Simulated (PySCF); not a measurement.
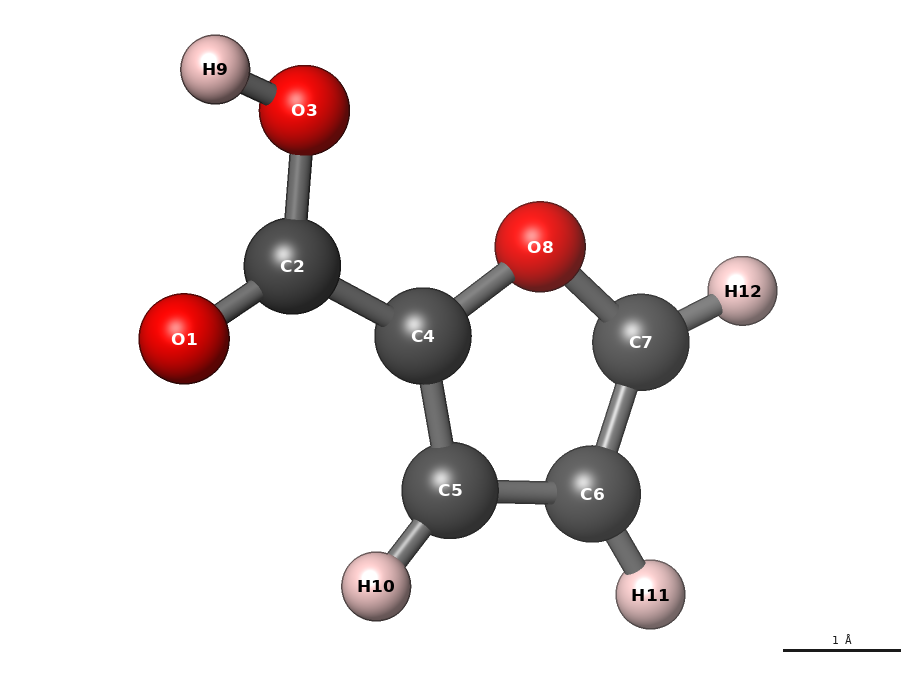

Atoms carry their numbers in the input. The geometry was computed by an optimisation with GFN2-xTB. No frequency run is at hand to confirm it as a minimum.

Give the bond lengths.

| bond | length (Å) | order |
| --- | --- | --- |
| O1–C2 | 1.207 | double |
| C2–O3 | 1.340 | single |
| C2–C4 | 1.460 | single |
| O3–H9 | 0.970 | single |
| C4–C5 | 1.376 | aromatic |
| C4–O8 | 1.350 | aromatic |
| C5–C6 | 1.407 | aromatic |
| C5–H10 | 1.070 | single |
| C6–C7 | 1.367 | aromatic |
| C6–H11 | 1.070 | single |
| C7–O8 | 1.331 | aromatic |
| C7–H12 | 1.073 | single |

The TDDFT CAM-B3LYP/def2-SVPD run behind this (12 atoms in its input) took 41 s of wall time on one thread (processor not recorded).
